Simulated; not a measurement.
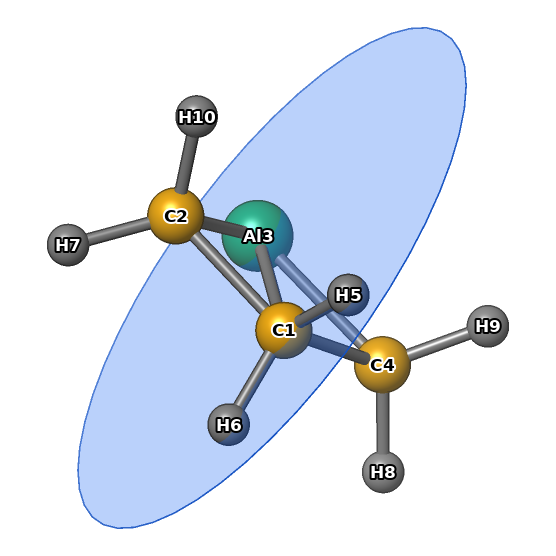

A disc through the centre of mass is drawn in. Atoms fade into the background with distance from the viewer. Charge +1, singlet. The computed structure is the end point of a PBE-D4/def2-SVP optimisation. No frequency run is at hand to confirm it as a minimum.

> Is the plane of the disc a mirror plane of the structure?

Yes. The reflection leaves C1, Al3, H5, H6 in place and moves C2 ↔ C4; H7 ↔ H8; H9 ↔ H10. The point group is Cs.

Cost: the run behind this (10 atoms in its input) took 53 s (wall time) on 2 threads of Intel Xeon Platinum 8259CL. The host was shared, and the program was a development build.
